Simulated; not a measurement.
## Single-point calculation, with input and output: Al₂GaSb₃

Al₂GaSb₃ (P3m1, 6 atoms in the cell), computed with DFT PBE, scalar-relativistic, plane waves, PAW, no spin polarisation.

The structure was made by a generator, so it may or may not be a known phase. Figures and captions count atoms from 1; the log counts them from 0 in places.

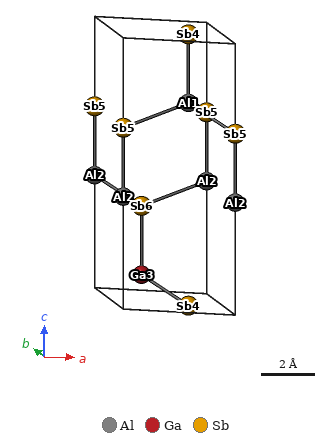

The structure as given in the input (ball-and-stick view of the cell of the calculation, seen slightly off an axis; atoms are numbered from 1 in the order of the input). Near neighbours in the crystal (not all of them lie inside the picture): Al has 4 Sb at 2.67 to 2.71 Å; Ga has 4 Sb at 2.68 to 2.71 Å; Sb has 1 Al at 2.67 Å and 3 Ga at 2.71 Å; Sb has 4 Al at 2.69 to 2.71 Å; Sb has 3 Al at 2.71 Å and 1 Ga at 2.68 Å.

The input:
```yaml
crystal:
  lattice:
    - [4.4568143039, 0.0, 0.0]
    - [-2.228407152, 3.8597144072, 0.0]
    - [0.0, 0.0, 10.5900217725]
  atoms:
    - { symbol: Al, position: [0.6666666667, 0.3333333333, 0.7486000322] }
    - { symbol: Al, position: [0.0, 0.0, 0.4147793318] }
    - { symbol: Ga, position: [0.3333333333, 0.6666666667, 0.0816787059] }
    - { symbol: Sb, position: [0.6666666667, 0.3333333333, 0.0011323104] }
    - { symbol: Sb, position: [0.0, 0.0, 0.668593255] }
    - { symbol: Sb, position: [0.3333333333, 0.6666666667, 0.3352163647] }
basis:
  ecutwfc: 420
kpoints:
  mp_grid: { grid: [6, 6, 2] }
hamiltonian:
  xc: pbe
scf:
  occupations: { method: gaussian, width: 0.1 }
  lower_state_search: "off"
output:
  forces: true
  stress: true
  eigenvalues: true
```

Command:
```bash
dft run input.yaml --threads 1 --pin off --max-ram 2560MiB --backend cpu --events-out ev --progress --plain --runs-dir out
```

What the program printed:
```
Engine: dft, x86_64-unknown-linux-gnu
Pseudopotentials: kind: paw
Pseudopotential: Al, paw, valence charge 3, recommended cutoff 420 eV (normal), Al.paw
Pseudopotential: Ga, paw, valence charge 13, recommended cutoff 420 eV (normal), Ga.paw
Pseudopotential: Sb, paw, valence charge 15, recommended cutoff 420 eV (normal), Sb.paw
Functional definition: PBE
  parameter kappa = 0.804
  parameter beta = 0.06672455060314922
  exchange = pbe_x(kappa = kappa, mu = beta*pi^2/3)
  correlation = pbe_c(beta = beta)
Crystal: 6 atoms, lattice volume = 182.170 Å³
Basis set: ecut = 420 eV, 3581 PW (Γ), exchange–correlation on 60×60×144 points (8 copies of the dense FFT grid, shifted against one another)
Bands: 39, of which v1, the nominal top of the filled ones, is band 32 counted from 1 (31 counted from 0)
Symmetry: 6 space group operations
Space group: P3m1 (ITA 156), of the structure as read, at distance tolerance 5.7e-5 Å
k-points: 14 of 72 (time reversal used)
Non-local potential: Al, projectors of the file, l = 0: 2, l = 1: 2, l = 2: 1
Non-local potential: Ga, projectors of the file, l = 0: 2, l = 1: 2, l = 2: 3, l = 3: 1
Non-local potential: Sb, projectors of the file, l = 0: 2, l = 1: 2, l = 2: 2, l = 3: 2
PAW form: soft (Blöchl's): semilocal exchange-correlation on the pseudo side does not see the compensation charge
PAW one-centre angular grid: Al, 110 points (default); XC on 64 Gauss nodes
PAW one-centre angular grid: Ga, 590 points (default); XC on 64 Gauss nodes
PAW one-centre angular grid: Sb, 590 points (default); XC on 64 Gauss nodes
Initial density: superposition of atomic densities (neutral atoms: chi_scale 0, normalization atom), corrected by the library's trained network
Initial wavefunctions: pseudopotential atomic-orbital guess
Functional: x = pbe(κ = 0.804, μ = 0.2195149727645171), c = pbe(β = 0.06672455060314922)
SCF iter   1: F=—  HF=-24312.453972 eV  |F-HF|=—  |Δ(HF+E_count)|=         —  Δρ=1.57e-3  dr2=9.90e-3  ethr=1.77e-3  ⟨swp⟩=6.7  Hψ=2281  notcnv=0
preconditioner: auto → Resta (q_TF=auto, 2.292 Å⁻¹)  ε∞=3.4  [insulator: Δε(μ)=0.102 eV  Ē_g=10.430 eV  σ=0.100 eV  W_gap=0.53  n_scr=36 (ndim 8)  ℏωp=16.0 eV  f_vac=0.042  D(μ)=0.24/eV (n_scr^D=0)  ε∞_Penn≈3.4]
SCF iter   2: F=—  HF=-24312.449951 eV  |F-HF|=—  |Δ(HF+E_count)|=   4.02e-3  Δρ=9.37e-4  dr2=3.36e-3  ethr=1.55e-5  ⟨swp⟩=2.0  Hψ=968  notcnv=0
SCF iter   3: F=—  HF=-24312.450052 eV  |F-HF|=—  |Δ(HF+E_count)|=   1.02e-4  Δρ=5.70e-4  dr2=6.97e-4  ethr=5.25e-6  ⟨swp⟩=2.0  Hψ=830  notcnv=0
automatic band count: iteration 3 solves 38 bands in place of 39: the levels show a gap, and the empty bands left out lie too high to hold charge; the band table lists the bands solved (type scf.n_extra_bands for more)
SCF iter   4: F=—  HF=-24312.449791 eV  |F-HF|=—  |Δ(HF+E_count)|=   2.62e-4  Δρ=1.99e-4  dr2=1.06e-4  ethr=1.09e-6  ⟨swp⟩=2.0  Hψ=760  notcnv=0
SCF iter   5: F=—  HF=-24312.449823 eV  |F-HF|=—  |Δ(HF+E_count)|=   3.23e-5  Δρ=8.73e-5  dr2=2.19e-5  ethr=1.66e-7  ⟨swp⟩=2.0  Hψ=830  notcnv=0
SCF iter   6: F=—  HF=-24312.449703 eV  |F-HF|=—  |Δ(HF+E_count)|=   1.20e-4  Δρ=3.06e-5  dr2=1.96e-6  ethr=3.41e-8  ⟨swp⟩=2.0  Hψ=760  notcnv=0
SCF iter   7: F=—  HF=-24312.449706 eV  |F-HF|=—  |Δ(HF+E_count)|=   3.52e-6  Δρ=1.08e-5  dr2=5.32e-7  ethr=3.07e-9  ⟨swp⟩=2.0  Hψ=971  notcnv=0
SCF iter   8: F=-24312.449706 eV  HF=-24312.449706 eV  |F-HF|=4.66e-8  |Δ(HF+E_count)|=   1.99e-7  Δρ=2.72e-6  dr2=2.41e-8  ethr=1.56e-10  ⟨swp⟩=7.0  Hψ=2529  notcnv=0
SCF 1 converged in 8 iterations: F = -24312.449706 eV  dr2 = 2.41e-8
  greatest PAW one-centre occupation: 0.995 electrons in one spin orbital (limit 2), on the Sb atom at site 3 (counted from 0), in its partial waves of l = 2
SCF converged after 8 iterations
Free energy (F): -24312.449706 eV
Harris-Foulkes:  -24312.449706 eV  (|F-HF|=4.66e-8)
Internal energy: -24312.448513 eV  (E = F + TS)
E sigma→0 (E₀):  -24312.449109 eV
Entropy (-TS):   -0.001194 eV (-0.199 meV/atom)
Fermi energy:    6.312863 eV
--- Per-component energies (eV) ---
  E_band       = -710.294019
  E_kinetic    = 779.086156
  E_local      = -8554.652031  (includes V_loc(G=0)·N_el)
  E_nonlocal   = 1535.134203
  E_hartree    = 3920.444075
  E_xc         = -560.609702
  E_vxc        = -400.440062  (∫ρ·V_xc dr)
  E_paw        = -16654.106178  (= ΣΔE_a)
  E_vpaw       = -1910.308916  (= ΣTr[D̂ρ^β])
  E_aug_tail   = -0.000121  (compensation charges beyond the density's cutoff)
  E_ewald      = -4777.744915
  E_smearing   = -0.001194  (= −TS)
  E_closure    = 0.000000  (closes the sum)
  Σ components = -24312.449706   (vs F -24312.449706, Δ=0.00e0)
--- Forces (eV/Å), atoms counted from 1 ---
  atom   1  Al     0.00000000    -0.00000000    -0.01489624
  atom   2  Al     0.00000000    -0.00000000     0.01779379
  atom   3  Ga     0.00000000    -0.00000000     0.02527477
  atom   4  Sb     0.00000000     0.00000000     0.03204133
  atom   5  Sb     0.00000000     0.00000000    -0.02217598
  atom   6  Sb    -0.00000000     0.00000000    -0.03804062
  max |Σ_I F_I| component: 2.95e-6 eV/Å
--- Stress (GPa, compression-positive) ---
       -1.039042       0.000000      -0.000000
       -0.000000      -1.039042      -0.000000
       -0.000000      -0.000000       0.860279
  P = ⅓ Tr σ = -0.4059 GPa (-4.059 kbar)
--- Band table (eV; the first three rows and the last of 14) ---
  k-point 0: bands = ["-22.2691", "-22.2691", "-22.2491", "-22.2402", "-22.2402", "-22.1886", "-22.1762", "-22.1762", "-22.1620", "-22.1620", "-22.1409", "-22.1407", "-22.1407", "-22.1239", "-22.1239", "-8.5826", "-8.5644", "-8.5644", "-8.5301", "-8.5301", "-4.5516", "-3.6540", "-3.5307", "1.5315", "1.9361", "5.1951", "5.1951", "5.2940", "5.2940", "6.0668", "6.0668", "6.2603", "6.3653", "7.1859", "7.2467", "9.0365", "9.0365", "9.3076"]
  k-point 1: bands = ["-22.2691", "-22.2691", "-22.2491", "-22.2402", "-22.2402", "-22.1886", "-22.1762", "-22.1762", "-22.1620", "-22.1620", "-22.1409", "-22.1407", "-22.1407", "-22.1239", "-22.1239", "-8.5826", "-8.5644", "-8.5644", "-8.5301", "-8.5301", "-4.3740", "-4.1879", "-3.0874", "0.6581", "3.8074", "4.2184", "5.0612", "5.0612", "5.6318", "5.6318", "5.8153", "5.8153", "6.6377", "7.3769", "7.6816", "9.4645", "9.4645", "9.5336"]
  k-point 2: bands = ["-22.2692", "-22.2683", "-22.2486", "-22.2405", "-22.2402", "-22.1882", "-22.1764", "-22.1760", "-22.1620", "-22.1614", "-22.1411", "-22.1402", "-22.1400", "-22.1241", "-22.1237", "-8.5828", "-8.5657", "-8.5616", "-8.5313", "-8.5301", "-4.3359", "-3.4673", "-3.3549", "1.4053", "1.8765", "3.8219", "4.0571", "4.3209", "4.6553", "5.2387", "5.6296", "5.8707", "7.6968", "8.1162", "8.2591", "9.3393", "9.5924", "9.6911"]
  k-point 13: bands = ["-22.2680", "-22.2672", "-22.2471", "-22.2408", "-22.2407", "-22.1865", "-22.1767", "-22.1759", "-22.1609", "-22.1606", "-22.1400", "-22.1390", "-22.1388", "-22.1239", "-22.1239", "-8.5865", "-8.5661", "-8.5543", "-8.5327", "-8.5317", "-2.8280", "-2.7796", "-2.7046", "0.1329", "0.9586", "0.9671", "3.0871", "3.1449", "3.2109", "4.1686", "4.1785", "4.1846", "9.0278", "9.3943", "9.5471", "9.8495", "10.0128", "10.0308"]
```

Summary:

| quantity | value |
| --- | --- |
| outcome | converged |
| space group (tolerance 0.01 Å) | P3m1 (156) |
| electrons treated | 64 |
| free energy | −24312.4497 eV |
| Fermi energy | 6.313 eV |
| gap on the k-point mesh | 0.10 eV |
| pressure | −0.41 GPa |
| largest force (length of the vector) | 0.038 eV/Å |
| hardware | 1 thread of Intel Xeon (Granite Rapids), 32 GiB of memory available, shared host |
| wall time | 4.4 s |
| peak memory | 0.46 GiB |
